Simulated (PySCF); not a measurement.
## C2H7B2S (charge −1): geometry relaxation (part 1 of 4)

The run: geometry relaxation of C2H7B2S, charge −1. Method and program: HF/STO-3G, RHF (PySCF 2.14.0).

The geometry comes from this level: GFN2-xTB. Figures and captions count atoms from 1; the log counts them from 0 in places.

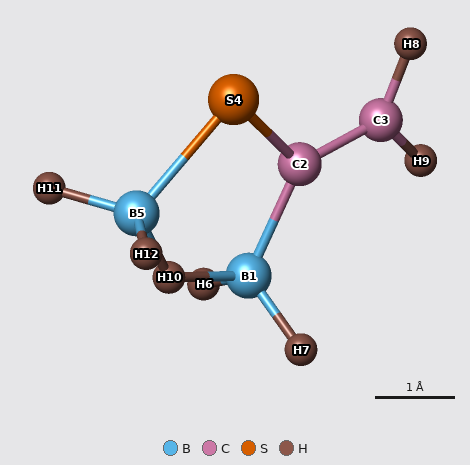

**Figure 1.** The input geometry (ball-and-stick view, seen at a tilt; atoms are numbered from 1 in the order of the input). Bond lengths as drawn: B–C 1.60 Å, B–H 1.19 to 1.39 Å, B–S 1.93 Å, C–C 1.33 Å, C–H 1.08 Å and C–S 1.77 Å.

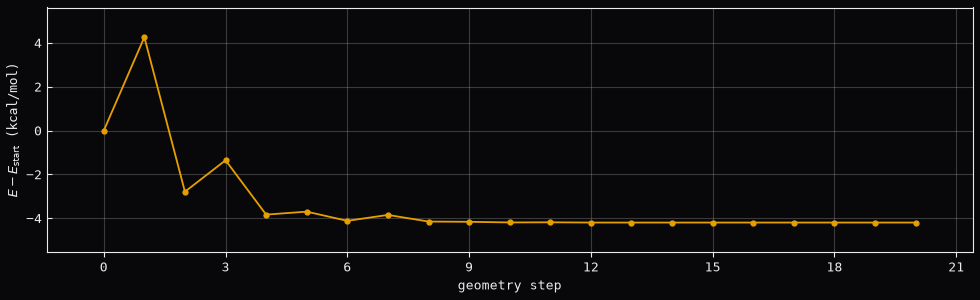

**Figure 2.** Progress of the relaxation, step by step (steps are counted from 0).

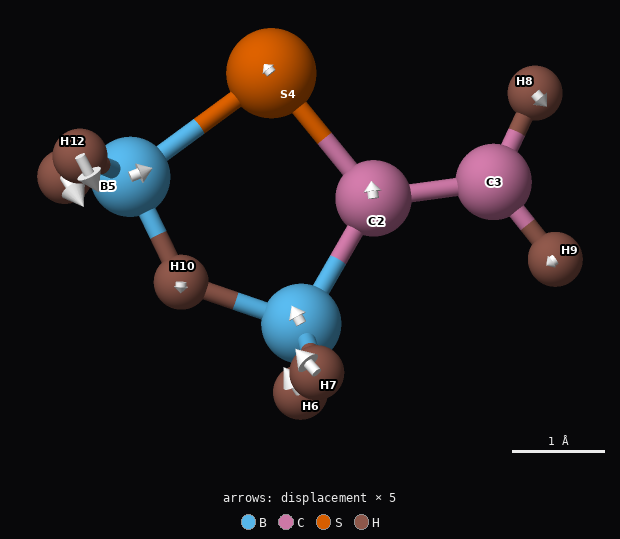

**Figure 3.** The starting structure with the displacements as white arrows, magnified 5 times (ball-and-stick view, seen at a tilt). The two geometries are laid on each other by the best rigid fit. After 20 geometry steps the energy has fallen by 4.19 kcal/mol. Largest force component: 1.6 eV/Å at the start, under 0.0001 eV/Å at the end. H12 moves most after the best rigid fit: 0.094 Å. Largest moves by element: H 0.094 Å, B 0.053 Å, C 0.039 Å, S 0.026 Å. Among the contacts that change: S4–B5 1.930 → 1.878 Å, B1–H10 1.391 → 1.352 Å, B1–H6 1.196 → 1.164 Å, B5–H12 1.194 → 1.165 Å. Among the angles that change: B1–H10–B5 134.5° → 129.3°, H10–B5–H11 108.3° → 103.2°, S4–B5–H10 100.9° → 104.9°. (Atoms are counted from 1 in the order of the input.)

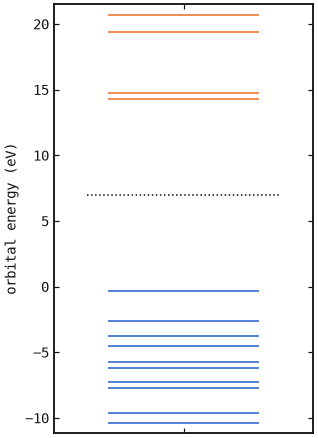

**Figure 4.** Orbital energies near the frontier; the dotted line parts filled from empty levels, and levels within 0.02 eV of each other stand side by side. Highest filled −0.32 eV, lowest empty 14.30 eV, 14.62 eV apart.

The input and output of the run follow.

## Input (calc.py)
```python
from pyscf import gto, scf
from pyscf.geomopt.geometric_solver import kernel as optimise

mol = gto.Mole()
mol.atom = '''
B     -0.150384     0.154485     2.064866
C     -0.480463    -1.470660    -0.457068
C     -1.301076    -3.837618    -0.681208
S      0.423488     0.301733    -3.138230
B      1.265625     3.229221    -1.133231
H     -2.066189     0.753169     3.104083
H      1.489180    -0.525117     3.463962
H     -1.464443    -4.800320    -2.476467
H     -1.846130    -4.904803     0.976081
H      0.764489     2.418434     1.093036
H     -0.101989     4.971397    -1.580076
H      3.467912     3.710043    -1.235749
'''
mol.spin = 0
mol.verbose = 3
mol.charge = -1
mol.unit = 'bohr'
mol.basis = 'sto-3g'
mol.max_memory = 1860
mol.build()

calc0 = scf.RHF(mol)
calc0.conv_tol = 1e-10
converged, mol_eq = optimise(calc0, maxsteps=60, convergence_set='GAU_TIGHT')
print('converged:', converged)
print(mol_eq.tostring())

calc0.reset(mol_eq)
mol = mol_eq
calc0.kernel()
if not calc0.converged:
    calc0 = calc0.newton().run(calc0.mo_coeff, calc0.mo_occ)
etot = calc0.e_tot
print(f'total energy: {etot:.8f} hartree')
```

Run as:
```bash
OMP_NUM_THREADS=1 python calc.py
```

## The program's output
```
#|     Arguments passed to driver run_optimizer():      |#
convergence_set           GAU_TIGHT
customengine              <pyscf.geomopt.geometric_solver.PySCFEngine object>
maxiter                   60
----------------------------------------------------------
Custom engine selected.
Bonds will be generated from interatomic distances less than 1.20 times sum of covalent radii
36 internal coordinates being used (instead of 36 Cartesians)
Internal coordinate system (atoms numbered from 1):
Distance 1-2
Distance 1-6
Distance 1-7
Distance 2-3
Distance 2-4
Distance 3-8
Distance 3-9
Distance 4-5
Distance 5-10
Distance 5-11
Distance 5-12
Angle 2-1-6
Angle 2-1-7
Angle 6-1-7
Angle 1-2-4
Angle 3-2-4
Angle 2-3-9
Angle 8-3-9
Angle 2-4-5
Angle 4-5-10
Angle 4-5-11
Angle 4-5-12
Angle 10-5-11
Angle 10-5-12
Angle 11-5-12
Out-of-Plane 2-1-3-4
Out-of-Plane 3-2-8-9
Dihedral 6-1-2-3
Dihedral 6-1-2-4
Dihedral 7-1-2-3
Dihedral 7-1-2-4
Dihedral 1-2-3-8
Dihedral 1-2-3-9
Dihedral 4-2-3-8
Dihedral 4-2-3-9
Dihedral 1-2-4-5
Dihedral 3-2-4-5
Dihedral 2-4-5-10
Dihedral 2-4-5-11
Dihedral 2-4-5-12
Translation-X 1-12
Translation-Y 1-12
Translation-Z 1-12
Rotation-A 1-12
Rotation-B 1-12
Rotation-C 1-12
<class 'geometric.internal.Distance'> : 11
<class 'geometric.internal.Angle'> : 14
<class 'geometric.internal.OutOfPlane'> : 2
<class 'geometric.internal.Dihedral'> : 13
<class 'geometric.internal.TranslationX'> : 1
<class 'geometric.internal.TranslationY'> : 1
<class 'geometric.internal.TranslationZ'> : 1
<class 'geometric.internal.RotationA'> : 1
<class 'geometric.internal.RotationB'> : 1
<class 'geometric.internal.RotationC'> : 1
> ===== Optimization Info: ====
> Job type: Energy minimization
> Maximum number of optimization cycles: 60
> Initial / maximum trust radius (Angstrom): 0.100 / 0.300
> Convergence Criteria:
> Will converge when all 5 criteria are reached:
>  |Delta-E| < 1.00e-06
>  RMS-Grad  < 1.00e-05
>  Max-Grad  < 1.50e-05
>  RMS-Disp  < 4.00e-05
>  Max-Disp  < 6.00e-05
> === End Optimization Info ===

Geometry optimization cycle 1
Cartesian coordinates (Angstrom)
 Atom        New coordinates             dX        dY        dZ
   B  -0.079580   0.081750   1.092680    0.000000  0.000000  0.000000
   C  -0.254250  -0.778240  -0.241870    0.000000  0.000000  0.000000
   C  -0.688500  -2.030780  -0.360480    0.000000  0.000000  0.000000
   S   0.224100   0.159670  -1.660680   -0.000000 -0.000000  0.000000
   B   0.669740   1.708830  -0.599680    0.000000  0.000000  0.000000
   H  -1.093380   0.398560   1.642610    0.000000  0.000000  0.000000
   H   0.788040  -0.277880   1.833050    0.000000  0.000000  0.000000
   H  -0.774950  -2.540220  -1.310490    0.000000  0.000000  0.000000
   H  -0.976930  -2.595510   0.516520    0.000000  0.000000  0.000000
   H   0.404550   1.279780   0.578410    0.000000  0.000000  0.000000
   H  -0.053970   2.630750  -0.836140    0.000000 -0.000000  0.000000
   H   1.835140   1.963270  -0.653930    0.000000  0.000000  0.000000
converged SCF energy = -520.699227158659
--------------- RHF_Scanner gradients ---------------
         x                y                z
0 B     0.0041605904     0.0059769191    -0.0181751619
1 C     0.0031480131     0.0151328935     0.0194962650
2 C    -0.0050077860    -0.0177808296    -0.0128040073
3 S    -0.0036969837    -0.0145279714    -0.0144488775
4 B     0.0013897651     0.0099007800     0.0319935848
5 H    -0.0181570310     0.0006871179     0.0088815390
6 H     0.0124968198    -0.0102818971     0.0119640445
7 H     0.0003697737     0.0002455400    -0.0026702867
8 H     0.0004981735     0.0026291060     0.0047751663
9 H    -0.0007218780    -0.0045705170    -0.0089370228
10 H    -0.0131300574     0.0121123530    -0.0116226099
11 H     0.0186506006     0.0004765056    -0.0084526334
----------------------------------------------
cycle 1: E = -520.699227159  dE = -520.699  norm(grad) = 0.0699354
Step    0 : Gradient = 2.019e-02/3.352e-02 (rms/max) Energy = -520.6992271587
Hessian Eigenvalues: 2.30000e-02 2.30000e-02 2.30000e-02 ... 3.57252e-01 3.58204e-01 5.92756e-01

Geometry optimization cycle 2
Cartesian coordinates (Angstrom)
 Atom        New coordinates             dX        dY        dZ
   B  -0.048829   0.144555   1.010961    0.030751  0.062805 -0.081719
   C  -0.248730  -0.774005  -0.280171    0.005520  0.004234 -0.038301
   C  -0.684610  -2.018837  -0.357229    0.003890  0.011943  0.003251
   S   0.226667   0.157809  -1.690714    0.002567 -0.001861 -0.030034
   B   0.638620   1.635779  -0.552828   -0.031120 -0.073051  0.046852
   H  -1.028248   0.504296   1.555177    0.065133  0.105736 -0.087433
   H   0.820813  -0.160789   1.742547    0.032773  0.117091 -0.090502
   H  -0.779327  -2.547461  -1.293832   -0.004377 -0.007241  0.016658
   H  -0.968895  -2.569065   0.527922    0.008035  0.026445  0.011402
   H   0.358439   1.162041   0.612368   -0.046111 -0.117739  0.033958
   H  -0.068810   2.559558  -0.726740   -0.014840 -0.071192  0.109400
   H   1.782921   1.906099  -0.547463   -0.052219 -0.057171  0.106467
converged SCF energy = -520.692428778753
--------------- RHF_Scanner gradients ---------------
         x                y                z
0 B     0.0210351993     0.0471552222    -0.0384727306
1 C     0.0029573983     0.0103599014     0.0049329406
2 C    -0.0017403942    -0.0065973817    -0.0056326466
3 S    -0.0040883624    -0.0137505621    -0.0077134040
4 B    -0.0026079869     0.0024256862     0.0406789945
5 H    -0.0053767353     0.0080717073     0.0015990926
6 H     0.0088122960     0.0029702771     0.0030407478
7 H     0.0008481513     0.0020957875    -0.0009262854
8 H     0.0004397645     0.0018600231     0.0025747135
9 H    -0.0235812409    -0.0603109606     0.0175204882
10 H    -0.0048618514     0.0052404385    -0.0094243850
11 H     0.0081637617     0.0004798611    -0.0081775255
----------------------------------------------
cycle 2: E = -520.692428779  dE = 0.00679838  norm(grad) = 0.106209
Step    1 : Displace = 1.007e-01/1.519e-01 (rms/max) Trust = 1.000e-01 (=) Grad = 3.066e-02/6.709e-02 (rms/max) E (change) = -520.6924287788 (+6.798e-03) Quality = -0.938
Hessian Eigenvalues: 2.30000e-02 2.30000e-02 2.30000e-02 ... 3.58072e-01 5.72722e-01 6.06425e+00

Geometry optimization cycle 3
Cartesian coordinates (Angstrom)
 Atom        New coordinates             dX        dY        dZ
   B  -0.068141   0.100943   1.047909   -0.019312 -0.043612  0.036947
   C  -0.251820  -0.779978  -0.270849   -0.003090 -0.005973  0.009322
   C  -0.686645  -2.023597  -0.353600   -0.002035 -0.004760  0.003628
   S   0.227360   0.164014  -1.676273    0.000693  0.006204  0.014441
   B   0.654254   1.671183  -0.582960    0.015634  0.035404 -0.030132
   H  -1.052554   0.441562   1.591414   -0.024307 -0.062734  0.036238
   H   0.793414  -0.222483   1.778331   -0.027399 -0.061694  0.035783
   H  -0.779702  -2.548288  -1.292432   -0.000375 -0.000827  0.001400
   H  -0.972209  -2.578419   0.527994   -0.003315 -0.009355  0.000073
   H   0.389128   1.244809   0.601411    0.030689  0.082768 -0.010957
   H  -0.050294   2.591209  -0.774753    0.018516  0.031651 -0.048013
   H   1.797220   1.939026  -0.596194    0.014299  0.032927 -0.048730
converged SCF energy = -520.703668291764
--------------- RHF_Scanner gradients ---------------
         x                y                z
0 B     0.0044785653     0.0076764327    -0.0153982295
1 C     0.0004798653     0.0038303808     0.0063250968
2 C    -0.0012234942    -0.0047575934    -0.0042366917
3 S    -0.0029296205    -0.0104624263    -0.0075667165
4 B     0.0008654402     0.0084027796     0.0262420231
5 H    -0.0054844103     0.0028994203     0.0027295867
6 H     0.0054300412    -0.0010466676     0.0038525623
7 H     0.0008518518     0.0021163455    -0.0008530608
8 H     0.0004670653     0.0018671762     0.0022923553
9 H    -0.0052366737    -0.0144088536    -0.0000059000
10 H    -0.0042864121     0.0039291593    -0.0072187743
11 H     0.0065877818    -0.0000461536    -0.0061622515
----------------------------------------------
cycle 3: E = -520.703668292  dE = -0.0112395  norm(grad) = 0.0430925
Step    2 : Displace = 5.281e-02/8.886e-02 (rms/max) Trust = 5.000e-02 (-) Grad = 1.244e-02/2.757e-02 (rms/max) E (change) = -520.7036682918 (-1.124e-02) Quality = 0.800
Hessian Eigenvalues: 2.30000e-02 2.30000e-02 2.30000e-02 ... 3.58074e-01 5.73212e-01 7.70615e+00

Geometry optimization cycle 4
Cartesian coordinates (Angstrom)
 Atom        New coordinates             dX        dY        dZ
   B  -0.069163   0.094435   1.016353   -0.001022 -0.006508 -0.031555
   C  -0.244591  -0.774682  -0.320249    0.007229  0.005296 -0.049400
   C  -0.680474  -2.004997  -0.341287    0.006171  0.018600  0.012313
   S   0.237486   0.192240  -1.698516    0.010126  0.028227 -0.022244
   B   0.643515   1.635043  -0.607030   -0.010739 -0.036141 -0.024071
   H  -1.014186   0.427317   1.545861    0.038368 -0.014245 -0.045553
   H   0.761713  -0.207823   1.725520   -0.031701  0.014660 -0.052811
   H  -0.795834  -2.582082  -1.243954   -0.016132 -0.033794  0.048478
   H  -0.960748  -2.540466   0.549128    0.011461  0.037954  0.021134
   H   0.406818   1.290105   0.619876    0.017690  0.045295  0.018465
   H  -0.022825   2.545979  -0.705688    0.027469 -0.045230  0.069064
   H   1.738301   1.924913  -0.540014   -0.058919 -0.014114  0.056180
converged SCF energy = -520.701380699421
--------------- RHF_Scanner gradients ---------------
         x                y                z
0 B    -0.0049631920    -0.0066863519     0.0185380737
1 C    -0.0041163831    -0.0161340470    -0.0154597888
2 C     0.0057600200     0.0186009115     0.0092407994
3 S     0.0019013832     0.0082375828     0.0098589925
4 B     0.0020337155     0.0048707310    -0.0122239249
5 H     0.0202015339    -0.0032680059    -0.0090017731
6 H    -0.0154115312     0.0100599323    -0.0128163087
7 H     0.0001218508     0.0013463237     0.0035170526
8 H     0.0000504197    -0.0008587249    -0.0039348624
9 H     0.0014842690     0.0043619974     0.0037816397
10 H     0.0146316501    -0.0170366081     0.0060661434
11 H    -0.0216937360    -0.0034937408     0.0024339566
----------------------------------------------
cycle 4: E = -520.701380699  dE = 0.00228759  norm(grad) = 0.0619548
Step    3 : Displace = 5.636e-02/8.720e-02 (rms/max) Trust = 7.071e-02 (+) Grad = 1.788e-02/2.326e-02 (rms/max) E (change) = -520.7013806994 (+2.288e-03) Quality = -0.580
Hessian Eigenvalues: 2.29968e-02 2.30000e-02 2.30000e-02 ... 3.60195e-01 5.87660e-01 7.03398e+00

Geometry optimization cycle 5
Cartesian coordinates (Angstrom)
 Atom        New coordinates             dX        dY        dZ
   B  -0.067548   0.098570   1.041423    0.001615  0.004135  0.025069
   C  -0.245038  -0.773011  -0.297786   -0.000447  0.001671  0.022463
   C  -0.683934  -2.015225  -0.350157   -0.003460 -0.010228 -0.008870
   S   0.236876   0.183252  -1.691908   -0.000609 -0.008989  0.006608
   B   0.649067   1.649241  -0.617459    0.005552  0.014198 -0.010429
   H  -1.037327   0.427810   1.577071   -0.023141  0.000493  0.031211
   H   0.776662  -0.225963   1.761190    0.014949 -0.018140  0.035670
   H  -0.794848  -2.580944  -1.264110    0.000986  0.001138 -0.020156
   H  -0.968624  -2.562018   0.534893   -0.007876 -0.021552 -0.014235
   H   0.402768   1.287116   0.602641   -0.004050 -0.002989 -0.017235
   H  -0.035531   2.573319  -0.735610   -0.012706  0.027340 -0.029921
   H   1.767489   1.937835  -0.560188    0.029188  0.012922 -0.020174
converged SCF energy = -520.705333285833
--------------- RHF_Scanner gradients ---------------
         x                y                z
0 B    -0.0013362907    -0.0021185563     0.0069927066
1 C     0.0011093292     0.0014235023    -0.0056019281
2 C     0.0003220633     0.0015373738     0.0027501032
3 S     0.0014643647     0.0051411780     0.0036570239
4 B    -0.0009649084    -0.0037605956    -0.0064524772
5 H     0.0055657869    -0.0004958212    -0.0021905687
6 H    -0.0042028993     0.0026769658    -0.0030710307
7 H    -0.0006713431    -0.0014923529     0.0012855330
8 H    -0.0001962639    -0.0009404782    -0.0017427068
9 H     0.0008968418     0.0029372775    -0.0004668022
10 H     0.0041145394    -0.0043296954     0.0029304576
11 H    -0.0061012199    -0.0005787977     0.0019096895
----------------------------------------------
cycle 5: E = -520.705333286  dE = -0.00395259  norm(grad) = 0.0192923
Step    4 : Displace = 2.864e-02/4.270e-02 (rms/max) Trust = 2.818e-02 (-) Grad = 5.569e-03/7.530e-03 (rms/max) E (change) = -520.7053332858 (-3.953e-03) Quality = 0.944
Hessian Eigenvalues: 2.29990e-02 2.29998e-02 2.30000e-02 ... 3.67506e-01 6.37226e-01 6.98831e+00
```

Cost: the PySCF run behind this (12 atoms in its input) took 35 s of wall time on one thread of Arm Neoverse V1. The host was shared with other jobs.
